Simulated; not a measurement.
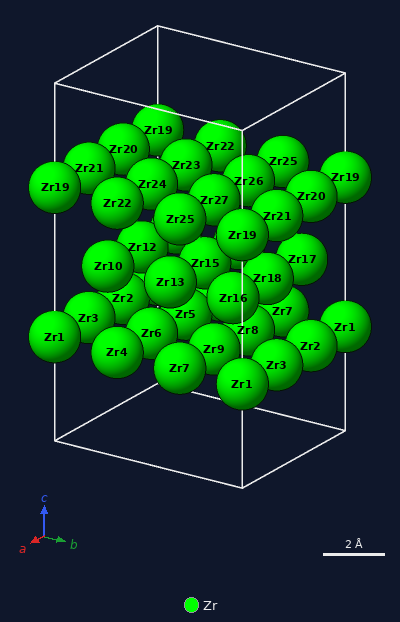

Fig. 1: The input geometry (spheres-only view of the cell of the calculation, with the vacuum cut short, seen slightly off an axis; atoms are numbered from 1 in the order of the input). An atom can appear more than once, as a periodic image.

Zr: molecular dynamics (part 1 of 2)

System: Zr (slab, 27 atoms in the cell).
Method: DFT PBE, scalar-relativistic, plane waves, PAW, no spin polarisation.

The input holds or restrains some coordinates. It belongs to a series of runs on one base structure; here: dynamics from the start. Figures and captions count atoms from 1; the log counts them from 0 in places.

The input
```yaml
accuracy: low
crystal:
  lattice:
    - [9.69, 0.0, 0.0]
    - [4.845, 8.391786, 0.0]
    - [0.0, 0.0, 17.14539]
  atoms:
    - { symbol: Zr, position: [0.0, 0.0, 0.0583247] }
    - { symbol: Zr, position: [0.33333333, 0.0, 0.0583247] }
    - { symbol: Zr, position: [0.66666666, 0.0, 0.0583247] }
    - { symbol: Zr, position: [0.0, 0.33333334, 0.0583247] }
    - { symbol: Zr, position: [0.33333333, 0.33333334, 0.0583247] }
    - { symbol: Zr, position: [0.66666666, 0.33333334, 0.0583247] }
    - { symbol: Zr, position: [-1.0e-08, 0.66666667, 0.0583247] }
    - { symbol: Zr, position: [0.33333332, 0.66666667, 0.0583247] }
    - { symbol: Zr, position: [0.66666665, 0.66666667, 0.0583247] }
    - { symbol: Zr, position: [-0.11111111, 0.22222222, 0.20466955] }
    - { symbol: Zr, position: [0.22222222, 0.22222222, 0.20466955] }
    - { symbol: Zr, position: [0.55555555, 0.22222222, 0.20466955] }
    - { symbol: Zr, position: [-0.11111112, 0.55555556, 0.20466955] }
    - { symbol: Zr, position: [0.22222221, 0.55555556, 0.20466955] }
    - { symbol: Zr, position: [0.55555554, 0.55555556, 0.20466955] }
    - { symbol: Zr, position: [-0.11111112, 0.8888889, 0.20466955] }
    - { symbol: Zr, position: [0.22222221, 0.8888889, 0.20466955] }
    - { symbol: Zr, position: [0.55555554, 0.8888889, 0.20466955] }
    - { symbol: Zr, position: [0.0, 0.0, 0.35088909] }
    - { symbol: Zr, position: [0.33333333, 0.0, 0.35088909] }
    - { symbol: Zr, position: [0.66666666, 0.0, 0.35088909] }
    - { symbol: Zr, position: [0.0, 0.33333334, 0.35088909] }
    - { symbol: Zr, position: [0.33333333, 0.33333334, 0.35088909] }
    - { symbol: Zr, position: [0.66666666, 0.33333334, 0.35088909] }
    - { symbol: Zr, position: [-1.0e-08, 0.66666667, 0.35088909] }
    - { symbol: Zr, position: [0.33333332, 0.66666667, 0.35088909] }
    - { symbol: Zr, position: [0.66666665, 0.66666667, 0.35088909] }
basis:
  ecutwfc: 420.0
kpoints:
  mp_grid: { grid: [2, 2, 1] }
hamiltonian:
  xc: pbe
scf:
  occupations: { method: fermi_dirac, width: 0.15 }
  lower_state_search: "off"
md:
  timestep: 4.5
  n_steps: 100
  ensemble: nvt_langevin
  temperature: 1200.0
  initial_velocities: maxwell_boltzmann
  seed: 857996
  friction: 0.02
  constraints: [{ sites: [0, 1, 2, 3, 4, 5, 6, 7, 8] }]
```

Run on 4 threads of Intel Xeon (Granite Rapids), 16 GiB of memory available, shared host.

Run as:
```bash
dft run input.yaml --threads 4 --pin off --max-ram 10240MiB --backend cpu --events-out ev --progress --plain --runs-dir out
```

Output
```
Warning: md: disabling space-group detection — thermal motion breaks the input geometry's symmetry, so no spatial operation reduces the k-mesh or symmetrises the density; time reversal is kept, so that k and −k are solved as one point where they differ and the mesh holds both, and exact exchange and, on two spinor components, a DFT+U term hold to it where the run has them: on two components no moment then forms, and a state that bears one, which a typed moment (crystal.atoms[].spin; refused beside efield: under a hybrid functional) reaches, can lie lower, under hf by electronvolts; crystal.symmetry.detect: false (a key that needs symmetry detection or time reversal refuses this as the deck is read) with time_reversal: false beside it drops time reversal too
band count auto-derived: 203 (N_el = 324.0; filled up to band 162; 195 by the electrons, moments and atoms)
Engine: dft, x86_64-unknown-linux-gnu
Pseudopotentials: kind: paw
Pseudopotential: Zr, paw, valence charge 12, recommended cutoff 420 eV (normal), Zr.paw
Functional definition: PBE
  parameter kappa = 0.804
  parameter beta = 0.06672455060314922
  exchange = pbe_x(kappa = kappa, mu = beta*pi^2/3)
  correlation = pbe_c(beta = beta)
Crystal: 27 atoms, lattice volume = 1394.202 Å³
Basis set: ecut = 420 eV, 27189 PW (Γ), exchange–correlation on 144×144×240 points (8 copies of the dense FFT grid, shifted against one another)
Bands: 203, of which v1, the nominal top of the filled ones, is band 162 counted from 1 (161 counted from 0)
Symmetry: 1 space group operations
k-points: 4
Non-local potential: Zr, projectors of the file, l = 0: 3, l = 1: 2, l = 2: 2, l = 3: 2
PAW form: soft (Blöchl's): semilocal exchange-correlation on the pseudo side does not see the compensation charge
PAW one-centre angular grid: Zr, 590 points (default); XC on 64 Gauss nodes
Initial density: superposition of atomic densities (neutral atoms: chi_scale 0, normalization atom), corrected by the library's trained network
Initial wavefunctions: pseudopotential atomic-orbital guess
Functional: x = pbe(κ = 0.804, μ = 0.2195149727645171), c = pbe(β = 0.06672455060314922)
SCF iter   1: F=—  HF=-112948.864370 eV  |F-HF|=—  |Δ(HF+E_count)|=         —  Δρ=2.75e-3  dr2=1.46e-1  ethr=1.77e-3  ⟨swp⟩=9.0  Hψ=3745  notcnv=0
preconditioner: auto → LDOS  [metal: Δε(μ)=0.054 eV  Ē_g=2.371 eV  σ=0.150 eV  W_gap=0.09  n_scr=244 (ndim 8)  ℏωp=10.3 eV  f_vac=0.444  D(μ)=45.62/eV (n_scr^D=336)  β→1.0]
SCF iter   2: F=—  HF=-112948.896897 eV  |F-HF|=—  |Δ(HF+E_count)|=   3.25e-2  Δρ=9.87e-4  dr2=3.99e-2  ethr=4.49e-5  ⟨swp⟩=3.5  Hψ=1706  notcnv=0
SCF iter   3: F=—  HF=-112948.898534 eV  |F-HF|=—  |Δ(HF+E_count)|=   1.64e-3  Δρ=4.79e-4  dr2=1.29e-2  ethr=1.23e-5  ⟨swp⟩=2.0  Hψ=1406  notcnv=0
SCF iter   4: F=—  HF=-112948.898659 eV  |F-HF|=—  |Δ(HF+E_count)|=   1.25e-4  Δρ=2.18e-4  dr2=1.29e-3  ethr=3.97e-6  ⟨swp⟩=2.2  Hψ=1125  notcnv=0
SCF iter   5: F=—  HF=-112948.898646 eV  |F-HF|=—  |Δ(HF+E_count)|=   1.31e-5  Δρ=5.47e-5  dr2=1.00e-4  ethr=3.98e-7  ⟨swp⟩=2.2  Hψ=1296  notcnv=0
SCF iter   6: F=—  HF=-112948.898632 eV  |F-HF|=—  |Δ(HF+E_count)|=   1.37e-5  Δρ=1.24e-5  dr2=5.63e-6  ethr=3.10e-8  ⟨swp⟩=2.0  Hψ=1143  notcnv=0
SCF iter   7: F=—  HF=-112948.897983 eV  |F-HF|=—  |Δ(HF+E_count)|=   6.49e-4  Δρ=5.68e-6  dr2=1.51e-6  ethr=1.74e-9  ⟨swp⟩=2.0  Hψ=1493  notcnv=0
SCF iter   8: F=—  HF=-112948.897984 eV  |F-HF|=—  |Δ(HF+E_count)|=   2.77e-7  Δρ=1.72e-6  dr2=8.83e-8  ethr=4.67e-10  ⟨swp⟩=2.2  Hψ=1368  notcnv=0
SCF iter   9: F=-112948.897984 eV  HF=-112948.897984 eV  |F-HF|=3.67e-9  |Δ(HF+E_count)|=   3.88e-8  Δρ=5.95e-7  dr2=1.10e-8  ethr=8.33e-12  ⟨swp⟩=5.0  Hψ=2800  notcnv=0
SCF 1 converged in 9 iterations: F = -112948.897984 eV  dr2 = 1.10e-8
  greatest PAW one-centre occupation: 0.996 electrons in one spin orbital (limit 2), on the Zr atom at site 24 (counted from 0), in its partial waves of l = 0
md step     0: t =     0.00 fs  T =  1200.0 K  F+E_penalty+E_count = -112948.89798351 eV  E_kin = 2.792016 eV  (9 SCF iters)
Initial density: handed on by an earlier stage of this run
Initial wavefunctions: those handed on with the density
iter 1 solved again at ethr=8.18e-5 eV; its pass at ethr=3.10e-3 eV (dr2=2.65e-1 eV) is discarded
SCF iter   1: F=—  HF=-112948.898728 eV  |F-HF|=—  |Δ(HF+E_count)|=         —  Δρ=1.68e-3  dr2=2.66e-1  ethr=8.18e-5  ⟨swp⟩=4.0  Hψ=4277  notcnv=0
preconditioner: auto → LDOS  [metal: Δε(μ)=0.030 eV  Ē_g=2.370 eV  σ=0.150 eV  W_gap=0.05  n_scr=244 (ndim 8)  ℏωp=10.3 eV  f_vac=0.450  D(μ)=45.87/eV (n_scr^D=336)  β→1.0]
SCF iter   2: F=—  HF=-112948.880388 eV  |F-HF|=—  |Δ(HF+E_count)|=   1.83e-2  Δρ=7.74e-4  dr2=3.07e-2  ethr=8.18e-5  ⟨swp⟩=2.2  Hψ=1048  notcnv=0
SCF iter   3: F=—  HF=-112948.877904 eV  |F-HF|=—  |Δ(HF+E_count)|=   2.48e-3  Δρ=2.51e-4  dr2=3.84e-3  ethr=9.49e-6  ⟨swp⟩=2.0  Hψ=1229  notcnv=0
SCF iter   4: F=—  HF=-112948.877551 eV  |F-HF|=—  |Δ(HF+E_count)|=   3.53e-4  Δρ=7.14e-5  dr2=2.05e-4  ethr=1.18e-6  ⟨swp⟩=2.5  Hψ=1211  notcnv=0
SCF iter   5: F=—  HF=-112948.877541 eV  |F-HF|=—  |Δ(HF+E_count)|=   9.99e-6  Δρ=2.13e-5  dr2=1.86e-5  ethr=6.33e-8  ⟨swp⟩=3.8  Hψ=1564  notcnv=0
SCF iter   6: F=—  HF=-112948.876894 eV  |F-HF|=—  |Δ(HF+E_count)|=   6.48e-4  Δρ=6.94e-6  dr2=1.60e-6  ethr=5.74e-9  ⟨swp⟩=3.2  Hψ=1191  notcnv=0
SCF iter   7: F=—  HF=-112948.876894 eV  |F-HF|=—  |Δ(HF+E_count)|=   5.87e-7  Δρ=2.36e-6  dr2=2.18e-7  ethr=4.95e-10  ⟨swp⟩=4.0  Hψ=1799  notcnv=0
SCF iter   8: F=-112948.876894 eV  HF=-112948.876894 eV  |F-HF|=9.75e-9  |Δ(HF+E_count)|=   5.48e-8  Δρ=8.45e-7  dr2=2.30e-8  ethr=8.33e-12  ⟨swp⟩=3.0  Hψ=3306  notcnv=0
SCF 2 converged in 8 iterations: F = -112948.876894 eV  dr2 = 2.30e-8
  greatest PAW one-centre occupation: 0.996 electrons in one spin orbital (limit 2), on the Zr atom at site 22 (counted from 0), in its partial waves of l = 0
md step     1: t =     4.50 fs  T =  1251.7 K  F+E_penalty+E_count = -112948.87689407 eV  E_kin = 2.912295 eV  (8 SCF iters)
[... from here on the SCF iterations and repeated set-up lines of each step are left out, up to the last step ...]
md step     2: t =     9.00 fs  T =  1389.1 K  F+E_penalty+E_count = -112948.81043333 eV  E_kin = 3.231884 eV  (8 SCF iters)
md step     3: t =    13.50 fs  T =  1248.7 K  F+E_penalty+E_count = -112948.70403015 eV  E_kin = 2.905233 eV  (8 SCF iters)
md step     4: t =    18.00 fs  T =  1130.4 K  F+E_penalty+E_count = -112948.57070092 eV  E_kin = 2.630153 eV  (8 SCF iters)
md step     5: t =    22.50 fs  T =  1124.0 K  F+E_penalty+E_count = -112948.41500660 eV  E_kin = 2.615280 eV  (7 SCF iters)
md step     6: t =    27.00 fs  T =   965.8 K  F+E_penalty+E_count = -112948.26380453 eV  E_kin = 2.247100 eV  (7 SCF iters)
md step     7: t =    31.50 fs  T =   919.5 K  F+E_penalty+E_count = -112948.11999828 eV  E_kin = 2.139444 eV  (7 SCF iters)
md step     8: t =    36.00 fs  T =   700.3 K  F+E_penalty+E_count = -112947.98421977 eV  E_kin = 1.629292 eV  (7 SCF iters)
md step     9: t =    40.50 fs  T =   913.0 K  F+E_penalty+E_count = -112947.86434398 eV  E_kin = 2.124233 eV  (8 SCF iters)
md step    10: t =    45.00 fs  T =   780.4 K  F+E_penalty+E_count = -112947.74201828 eV  E_kin = 1.815782 eV  (8 SCF iters)
md step    11: t =    49.50 fs  T =   798.6 K  F+E_penalty+E_count = -112947.62075318 eV  E_kin = 1.858195 eV  (7 SCF iters)
md step    12: t =    54.00 fs  T =   807.9 K  F+E_penalty+E_count = -112947.49451808 eV  E_kin = 1.879731 eV  (7 SCF iters)
md step    13: t =    58.50 fs  T =   978.4 K  F+E_penalty+E_count = -112947.37442025 eV  E_kin = 2.276509 eV  (8 SCF iters)
md step    14: t =    63.00 fs  T =  1066.3 K  F+E_penalty+E_count = -112947.26296270 eV  E_kin = 2.481038 eV  (7 SCF iters)
md step    15: t =    67.50 fs  T =  1066.2 K  F+E_penalty+E_count = -112947.15141312 eV  E_kin = 2.480810 eV  (7 SCF iters)
md step    16: t =    72.00 fs  T =  1210.4 K  F+E_penalty+E_count = -112947.03441459 eV  E_kin = 2.816178 eV  (8 SCF iters)
md step    17: t =    76.50 fs  T =  1276.4 K  F+E_penalty+E_count = -112946.90537108 eV  E_kin = 2.969719 eV  (7 SCF iters)
md step    18: t =    81.00 fs  T =  1290.1 K  F+E_penalty+E_count = -112946.78569223 eV  E_kin = 3.001589 eV  (7 SCF iters)
md step    19: t =    85.50 fs  T =  1212.7 K  F+E_penalty+E_count = -112946.68179548 eV  E_kin = 2.821516 eV  (7 SCF iters)
md step    20: t =    90.00 fs  T =  1103.2 K  F+E_penalty+E_count = -112946.59400187 eV  E_kin = 2.566785 eV  (8 SCF iters)
md step    21: t =    94.50 fs  T =  1148.4 K  F+E_penalty+E_count = -112946.49975928 eV  E_kin = 2.672018 eV  (7 SCF iters)
md step    22: t =    99.00 fs  T =  1335.9 K  F+E_penalty+E_count = -112946.35706726 eV  E_kin = 3.108141 eV  (7 SCF iters)
md step    23: t =   103.50 fs  T =  1273.2 K  F+E_penalty+E_count = -112946.20328901 eV  E_kin = 2.962315 eV  (8 SCF iters)
md step    24: t =   108.00 fs  T =  1113.7 K  F+E_penalty+E_count = -112946.06240002 eV  E_kin = 2.591269 eV  (7 SCF iters)
md step    25: t =   112.50 fs  T =  1069.5 K  F+E_penalty+E_count = -112945.93883969 eV  E_kin = 2.488339 eV  (8 SCF iters)
md step    26: t =   117.00 fs  T =  1153.0 K  F+E_penalty+E_count = -112945.83515435 eV  E_kin = 2.682567 eV  (7 SCF iters)
md step    27: t =   121.50 fs  T =   948.1 K  F+E_penalty+E_count = -112945.71861314 eV  E_kin = 2.205933 eV  (7 SCF iters)
md step    28: t =   126.00 fs  T =   934.1 K  F+E_penalty+E_count = -112945.59674472 eV  E_kin = 2.173327 eV  (7 SCF iters)
md step    29: t =   130.50 fs  T =   943.0 K  F+E_penalty+E_count = -112945.48338128 eV  E_kin = 2.193991 eV  (8 SCF iters)
md step    30: t =   135.00 fs  T =   868.0 K  F+E_penalty+E_count = -112945.38669349 eV  E_kin = 2.019531 eV  (9 SCF iters)
md step    31: t =   139.50 fs  T =   924.5 K  F+E_penalty+E_count = -112945.33360047 eV  E_kin = 2.150939 eV  (7 SCF iters)
md step    32: t =   144.00 fs  T =   944.2 K  F+E_penalty+E_count = -112945.31701142 eV  E_kin = 2.196951 eV  (7 SCF iters)
md step    33: t =   148.50 fs  T =   997.3 K  F+E_penalty+E_count = -112945.34175413 eV  E_kin = 2.320452 eV  (7 SCF iters)
md step    34: t =   153.00 fs  T =  1195.0 K  F+E_penalty+E_count = -112945.37994435 eV  E_kin = 2.780397 eV  (8 SCF iters)
md step    35: t =   157.50 fs  T =  1072.4 K  F+E_penalty+E_count = -112945.43446810 eV  E_kin = 2.495148 eV  (8 SCF iters)
md step    36: t =   162.00 fs  T =   939.3 K  F+E_penalty+E_count = -112945.53293093 eV  E_kin = 2.185559 eV  (7 SCF iters)
md step    37: t =   166.50 fs  T =  1104.4 K  F+E_penalty+E_count = -112945.68053794 eV  E_kin = 2.569490 eV  (7 SCF iters)
md step    38: t =   171.00 fs  T =   940.2 K  F+E_penalty+E_count = -112945.84854082 eV  E_kin = 2.187585 eV  (7 SCF iters)
md step    39: t =   175.50 fs  T =   878.7 K  F+E_penalty+E_count = -112945.97241050 eV  E_kin = 2.044530 eV  (7 SCF iters)
md step    40: t =   180.00 fs  T =   817.8 K  F+E_penalty+E_count = -112946.09220893 eV  E_kin = 1.902718 eV  (8 SCF iters)
md step    41: t =   184.50 fs  T =  1158.7 K  F+E_penalty+E_count = -112946.25042866 eV  E_kin = 2.695939 eV  (8 SCF iters)
md step    42: t =   189.00 fs  T =  1226.2 K  F+E_penalty+E_count = -112946.40503825 eV  E_kin = 2.853075 eV  (7 SCF iters)
md step    43: t =   193.50 fs  T =  1214.3 K  F+E_penalty+E_count = -112946.56925492 eV  E_kin = 2.825396 eV  (8 SCF iters)
md step    44: t =   198.00 fs  T =  1231.6 K  F+E_penalty+E_count = -112946.77415369 eV  E_kin = 2.865629 eV  (7 SCF iters)
md step    45: t =   202.50 fs  T =  1317.6 K  F+E_penalty+E_count = -112946.95693676 eV  E_kin = 3.065655 eV  (8 SCF iters)
md step    46: t =   207.00 fs  T =  1325.6 K  F+E_penalty+E_count = -112947.07979870 eV  E_kin = 3.084255 eV  (8 SCF iters)
md step    47: t =   211.50 fs  T =  1212.3 K  F+E_penalty+E_count = -112947.14162324 eV  E_kin = 2.820724 eV  (8 SCF iters)
md step    48: t =   216.00 fs  T =  1316.5 K  F+E_penalty+E_count = -112947.15088099 eV  E_kin = 3.063039 eV  (7 SCF iters)
md step    49: t =   220.50 fs  T =  1187.0 K  F+E_penalty+E_count = -112947.13234081 eV  E_kin = 2.761714 eV  (8 SCF iters)
md step    50: t =   225.00 fs  T =  1258.4 K  F+E_penalty+E_count = -112947.11617876 eV  E_kin = 2.927861 eV  (8 SCF iters)
md step    51: t =   229.50 fs  T =  1410.3 K  F+E_penalty+E_count = -112947.09310411 eV  E_kin = 3.281225 eV  (7 SCF iters)
md step    52: t =   234.00 fs  T =  1049.3 K  F+E_penalty+E_count = -112947.06540191 eV  E_kin = 2.441412 eV  (7 SCF iters)
md step    53: t =   238.50 fs  T =  1119.0 K  F+E_penalty+E_count = -112947.03619084 eV  E_kin = 2.603441 eV  (7 SCF iters)
md step    54: t =   243.00 fs  T =   908.7 K  F+E_penalty+E_count = -112946.99970367 eV  E_kin = 2.114308 eV  (8 SCF iters)
md step    55: t =   247.50 fs  T =   888.0 K  F+E_penalty+E_count = -112946.98306217 eV  E_kin = 2.066080 eV  (8 SCF iters)
md step    56: t =   252.00 fs  T =  1102.2 K  F+E_penalty+E_count = -112946.99214902 eV  E_kin = 2.564520 eV  (8 SCF iters)
md step    57: t =   256.50 fs  T =  1168.8 K  F+E_penalty+E_count = -112946.99037273 eV  E_kin = 2.719513 eV  (7 SCF iters)
md step    58: t =   261.00 fs  T =  1444.5 K  F+E_penalty+E_count = -112946.97019809 eV  E_kin = 3.360820 eV  (8 SCF iters)
md step    59: t =   265.50 fs  T =  1657.4 K  F+E_penalty+E_count = -112946.95037969 eV  E_kin = 3.856309 eV  (7 SCF iters)
md step    60: t =   270.00 fs  T =  1448.9 K  F+E_penalty+E_count = -112946.91776991 eV  E_kin = 3.371174 eV  (9 SCF iters)
md step    61: t =   274.50 fs  T =  1338.2 K  F+E_penalty+E_count = -112946.85397193 eV  E_kin = 3.113558 eV  (7 SCF iters)
md step    62: t =   279.00 fs  T =  1130.3 K  F+E_penalty+E_count = -112946.77277083 eV  E_kin = 2.629768 eV  (7 SCF iters)
md step    63: t =   283.50 fs  T =  1219.4 K  F+E_penalty+E_count = -112946.68442634 eV  E_kin = 2.837220 eV  (8 SCF iters)
md step    64: t =   288.00 fs  T =  1290.1 K  F+E_penalty+E_count = -112946.57164385 eV  E_kin = 3.001722 eV  (7 SCF iters)
md step    65: t =   292.50 fs  T =  1212.7 K  F+E_penalty+E_count = -112946.44167447 eV  E_kin = 2.821516 eV  (7 SCF iters)
md step    66: t =   297.00 fs  T =  1060.7 K  F+E_penalty+E_count = -112946.28827932 eV  E_kin = 2.467877 eV  (8 SCF iters)
md step    67: t =   301.50 fs  T =   806.1 K  F+E_penalty+E_count = -112946.12397226 eV  E_kin = 1.875618 eV  (8 SCF iters)
md step    68: t =   306.00 fs  T =   834.2 K  F+E_penalty+E_count = -112945.98351870 eV  E_kin = 1.940911 eV  (8 SCF iters)
md step    69: t =   310.50 fs  T =   782.7 K  F+E_penalty+E_count = -112945.86302912 eV  E_kin = 1.821039 eV  (7 SCF iters)
md step    70: t =   315.00 fs  T =   751.5 K  F+E_penalty+E_count = -112945.77917002 eV  E_kin = 1.748603 eV  (8 SCF iters)
md step    71: t =   319.50 fs  T =   895.0 K  F+E_penalty+E_count = -112945.74366726 eV  E_kin = 2.082460 eV  (7 SCF iters)
md step    72: t =   324.00 fs  T =   926.8 K  F+E_penalty+E_count = -112945.71970431 eV  E_kin = 2.156312 eV  (8 SCF iters)
md step    73: t =   328.50 fs  T =  1106.4 K  F+E_penalty+E_count = -112945.71863686 eV  E_kin = 2.574326 eV  (8 SCF iters)
md step    74: t =   333.00 fs  T =  1071.1 K  F+E_penalty+E_count = -112945.78458840 eV  E_kin = 2.492032 eV  (7 SCF iters)
md step    75: t =   337.50 fs  T =   965.5 K  F+E_penalty+E_count = -112945.91748724 eV  E_kin = 2.246421 eV  (8 SCF iters)
md step    76: t =   342.00 fs  T =  1184.4 K  F+E_penalty+E_count = -112946.06319577 eV  E_kin = 2.755681 eV  (7 SCF iters)
md step    77: t =   346.50 fs  T =  1231.6 K  F+E_penalty+E_count = -112946.20553391 eV  E_kin = 2.865541 eV  (7 SCF iters)
md step    78: t =   351.00 fs  T =  1353.4 K  F+E_penalty+E_count = -112946.38266550 eV  E_kin = 3.149028 eV  (8 SCF iters)
md step    79: t =   355.50 fs  T =  1315.0 K  F+E_penalty+E_count = -112946.53499058 eV  E_kin = 3.059615 eV  (7 SCF iters)
md step    80: t =   360.00 fs  T =  1241.4 K  F+E_penalty+E_count = -112946.62636771 eV  E_kin = 2.888338 eV  (8 SCF iters)
md step    81: t =   364.50 fs  T =  1421.7 K  F+E_penalty+E_count = -112946.69105558 eV  E_kin = 3.307763 eV  (8 SCF iters)
md step    82: t =   369.00 fs  T =  1129.3 K  F+E_penalty+E_count = -112946.70045632 eV  E_kin = 2.627560 eV  (7 SCF iters)
md step    83: t =   373.50 fs  T =   967.2 K  F+E_penalty+E_count = -112946.66362968 eV  E_kin = 2.250347 eV  (7 SCF iters)
md step    84: t =   378.00 fs  T =  1025.9 K  F+E_penalty+E_count = -112946.58904445 eV  E_kin = 2.386953 eV  (8 SCF iters)
md step    85: t =   382.50 fs  T =   749.4 K  F+E_penalty+E_count = -112946.49449142 eV  E_kin = 1.743712 eV  (7 SCF iters)
md step    86: t =   387.00 fs  T =   790.4 K  F+E_penalty+E_count = -112946.40905350 eV  E_kin = 1.839054 eV  (7 SCF iters)
md step    87: t =   391.50 fs  T =   999.3 K  F+E_penalty+E_count = -112946.31274436 eV  E_kin = 2.325004 eV  (7 SCF iters)
md step    88: t =   396.00 fs  T =  1053.6 K  F+E_penalty+E_count = -112946.20818482 eV  E_kin = 2.451442 eV  (7 SCF iters)
md step    89: t =   400.50 fs  T =   986.4 K  F+E_penalty+E_count = -112946.11930296 eV  E_kin = 2.295147 eV  (8 SCF iters)
md step    90: t =   405.00 fs  T =  1147.9 K  F+E_penalty+E_count = -112946.06018081 eV  E_kin = 2.670824 eV  (9 SCF iters)
md step    91: t =   409.50 fs  T =  1311.8 K  F+E_penalty+E_count = -112945.99307932 eV  E_kin = 3.052174 eV  (7 SCF iters)
md step    92: t =   414.00 fs  T =  1069.8 K  F+E_penalty+E_count = -112945.91841507 eV  E_kin = 2.489036 eV  (7 SCF iters)
md step    93: t =   418.50 fs  T =  1083.3 K  F+E_penalty+E_count = -112945.83812521 eV  E_kin = 2.520608 eV  (8 SCF iters)
md step    94: t =   423.00 fs  T =  1169.3 K  F+E_penalty+E_count = -112945.74728002 eV  E_kin = 2.720676 eV  (7 SCF iters)
md step    95: t =   427.50 fs  T =  1341.3 K  F+E_penalty+E_count = -112945.68314691 eV  E_kin = 3.120785 eV  (7 SCF iters)
md step    96: t =   432.00 fs  T =  1584.5 K  F+E_penalty+E_count = -112945.64059526 eV  E_kin = 3.686523 eV  (8 SCF iters)
md step    97: t =   436.50 fs  T =  1408.4 K  F+E_penalty+E_count = -112945.59032335 eV  E_kin = 3.276920 eV  (7 SCF iters)
md step    98: t =   441.00 fs  T =  1426.1 K  F+E_penalty+E_count = -112945.52815460 eV  E_kin = 3.318065 eV  (8 SCF iters)
md step    99: t =   445.50 fs  T =  1510.7 K  F+E_penalty+E_count = -112945.44687131 eV  E_kin = 3.514950 eV  (8 SCF iters)
preconditioner: auto → LDOS  [metal: Δε(μ)=0.023 eV  Ē_g=2.357 eV  σ=0.150 eV  W_gap=0.04  n_scr=244 (ndim 8)  ℏωp=10.3 eV  f_vac=0.447  D(μ)=46.17/eV (n_scr^D=336)  β→1.0]
[...]
SCF iter   6: F=—  HF=-112945.396931 eV  |F-HF|=—  |Δ(HF+E_count)|=   6.58e-4  Δρ=8.13e-6  dr2=2.51e-6  ethr=8.09e-9  ⟨swp⟩=2.2  Hψ=1235  notcnv=0
SCF iter   7: F=—  HF=-112945.396931 eV  |F-HF|=—  |Δ(HF+E_count)|=   7.17e-7  Δρ=2.75e-6  dr2=2.26e-7  ethr=7.76e-10  ⟨swp⟩=2.2  Hψ=1327  notcnv=0
SCF iter   8: F=—  HF=-112945.396932 eV  |F-HF|=—  |Δ(HF+E_count)|=   9.66e-8  Δρ=1.05e-6  dr2=3.66e-8  ethr=8.33e-12  ⟨swp⟩=5.0  Hψ=3017  notcnv=0
SCF iter   9: F=-112945.396932 eV  HF=-112945.396932 eV  |F-HF|=3.46e-9  |Δ(HF+E_count)|=   7.10e-9  Δρ=3.96e-7  dr2=5.58e-9  ethr=8.33e-12  ⟨swp⟩=4.0  Hψ=2324  notcnv=0
SCF 101 converged in 9 iterations: F = -112945.396932 eV  dr2 = 5.58e-9
md step   100: t =   450.00 fs  T =  1413.0 K  F+E_penalty+E_count = -112945.39693160 eV  E_kin = 3.287590 eV  (9 SCF iters)
```

Timing: the PBE dynamics run behind this (27 atoms in its input) took 22 min on 4 threads of Intel Xeon 6975P-C (Granite Rapids). The machine was shared, and the program was a development build.
